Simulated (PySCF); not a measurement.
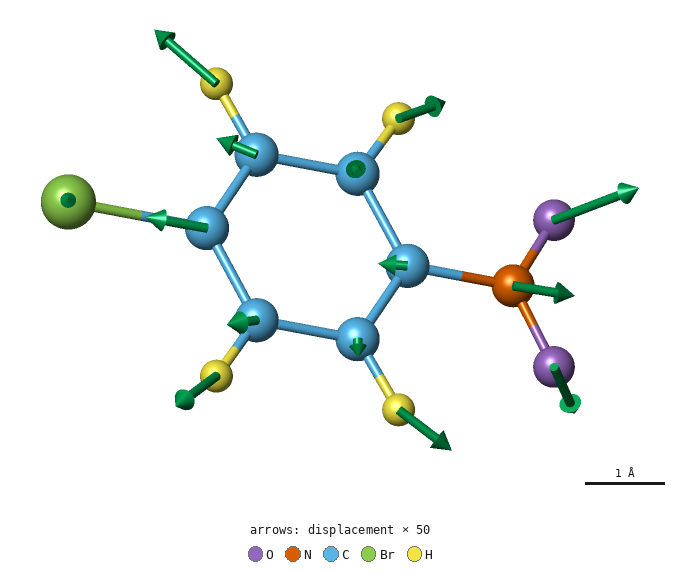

A relaxation of C₆H₄BrNO₂. The starting structure is drawn; green arrows show the displacements, 50 times their true length. The two geometries are superimposed by the best rigid fit.

A ball-and-stick model, seen at a tilt.

The start comes from GFN2-xTB.

These are results of PySCF 2.14.0, density-fitted response routines, PBE0-D3(BJ)/def2-SVP geometry optimisation, gas phase, not measurements. 

**What did the optimiser do to the structure, and how much energy did it gain?**

The energy falls by 2.75 kJ/mol in 7 geometry steps. The atom that moves furthest after the best rigid fit is an O atom (0.028 Å). Largest moves by element: O 0.028 Å, H 0.023 Å, C 0.017 Å, N 0.016 Å, Br 0.004 Å. Near-neighbour distances that change, for instance: C–N 1.444 → 1.468 Å, Br–C 1.896 → 1.880 Å, C–H 1.079 → 1.090 Å, C–C 1.380 → 1.390 Å. The run took 2.6 min on 1 thread of Arm Neoverse V2, with other jobs on the host.
